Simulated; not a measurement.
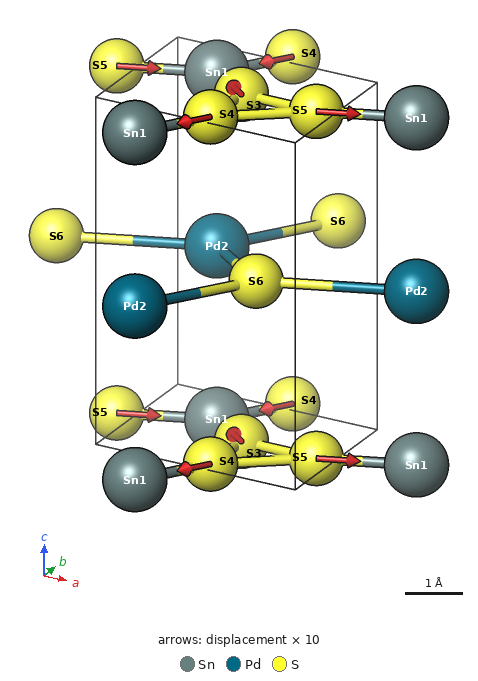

This is a relaxation of a crystal of SnPdS4 (a generated structure, set up in P-6m2) (coarse preliminary run). The starting structure is drawn; red arrows show the displacements (the part carried along by the change of the cell is left out), 10 times their true length.

A ball-and-stick model of the cell of the calculation, seen slightly off an axis.

Theory: DFT PBE, scalar-relativistic, plane waves, PAW.

The input:
```yaml
crystal:
  lattice:
    - [5.13174416, 0.0, 0.0]
    - [-2.56587208, 4.44422081, 0.0]
    - [0.0, 0.0, 6.29781825]
  atoms:
    - { symbol: Sn, position: [0.33333333, 0.66666667, 0.0] }
    - { symbol: Pd, position: [0.33333333, 0.66666667, 0.5] }
    - { symbol: S, position: [0.54148995, 0.45851005, 0.0] }
    - { symbol: S, position: [0.54148995, 0.08297991, 0.0] }
    - { symbol: S, position: [0.91702009, 0.45851005, 0.0] }
    - { symbol: S, position: [0.66666667, 0.33333333, 0.5] }
basis:
  ecutwfc: 420
kpoints:
  mp_grid: { grid: [6, 6, 4] }
hamiltonian:
  xc: pbe
scf:
  occupations: { method: gaussian, width: 0.1 }
  lower_state_search: "off"
output:
  forces: true
  stress: true
  eigenvalues: true
relax:
  adjacent_minimum: "off"
  f_tol: 0.04
  max_steps: 70
  cell: { stress_tol: 0.4 }
```

Launched with:
```bash
dft run input.yaml --threads 1 --pin off --max-ram 2560MiB --backend cpu --events-out ev --progress --plain --runs-dir out
```

### Atoms of which element are displaced furthest, and by how much?

Sulfur: up to 0.084 Å, against 0.000 Å for tin.

### What happened in the run?

The largest moves relative to the cell, 0.084 Å, are those of S3, S4 and S5. S3 goes along [−1 1 0]. Sn and Pd stay in place. Cell: a = b 5.132 → 7.043 Å (+37.2 %), c 6.298 → 4.916 Å (−21.9 %). Volume +47.0 %. Near-neighbour distances that change, for instance: Pd2–S6 2.963 → 4.066 Å, S3–S4 1.927 → 2.791 Å, Sn1–Pd2 3.149 → 2.458 Å, Sn1–S3 1.850 → 2.455 Å. New bonds form: Sn1–Pd2 (3.15 → 2.46 Å). Bonds break: S3–S4 (1.93 → 2.79 Å), S3–S5 (1.93 → 2.79 Å), S4–S5 (1.93 → 2.79 Å). The space group stays P-6m2 (No. 187). Over 14 accepted moves (17 points after the start) the energy falls by 16.662 eV per cell of the calculation. Largest force component: 9.4 eV/Å at the start, 0.024 eV/Å at the end. Pressure: 54.81 GPa at the start and −0.10 GPa at the end. The line search rejected the trial step at point 9 of the run. At 2 points the geometry stayed and the basis and grid were re-selected for the new cell (energy shift of 0.686 eV per cell of the calculation at most each time). The run took 3.2 min on 1 thread of Intel(R) Xeon(R) Platinum 8259CL CPU @ 2.50GHz (Skylake/Cascade Lake), with other jobs on the host, peak memory 0.54 GiB.
